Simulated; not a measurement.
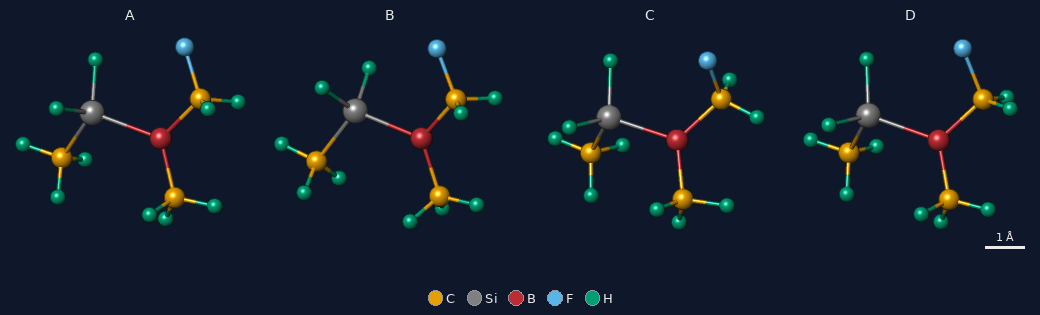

4 geometries from one relaxation of C3H10BFSi, in shuffled order. Style: ball-and-stick. Shown at a tilt.

The run was meant to prepare an end point of a later path (torsion) calculation, from a guessed geometry; whether the relaxed structure still is that end point isn't judged here.

The calculation used RKS B3LYP/6-31G*. Set-up: no spin polarisation; force threshold 0.015 eV/Å; at most 40 steps.

**Order the frames from highest to lowest energy.**

C, D, A, B. They are steps 0, 4, 14, 29, at +0.844 eV, +0.138 eV, +0.026 eV relative to the last. Over 26 accepted moves (29 points after the start) the energy falls by 0.844 eV. The largest force component goes from 4.9 to 0.0037 eV/Å. The line search rejected the trial steps at points 6, 9, 20 of the run, counted from 0. The forces were under the threshold at step 24 (counted from 0), but the run went on from there. An H atom moves most after the best rigid fit: 1.57 Å. By element the largest moves are H 1.57 Å, C 0.76 Å, F 0.51 Å, Si 0.37 Å, B 0.14 Å. Near-neighbour distances that change, for instance: C–H 1.193 → 1.097 Å, B–Si 1.965 → 2.037 Å, C–H 1.052 → 1.101 Å, C–H 1.126 → 1.096 Å. Bond angles that change, for instance: H–C–H 115.0° → 104.5°, B–C–H 106.9° → 115.6°, H–C–H 115.4° → 107.6°. Among other motions, groups turn about B–C by about 65°, B–Si by about 60°.

Timing: the B3LYP/6-31G* relaxation behind this (16 atoms in its input) took 1.9 min of wall time on 2 threads of AMD EPYC 7R43 (Zen 3), with a peak memory of 0.29 GiB. Command: `dft run input.yaml --threads 2 --pin off --max-ram 3072MiB --backend cpu --events-out ev --progress --plain --runs-dir out`. The host was shared, and the program was a development build.
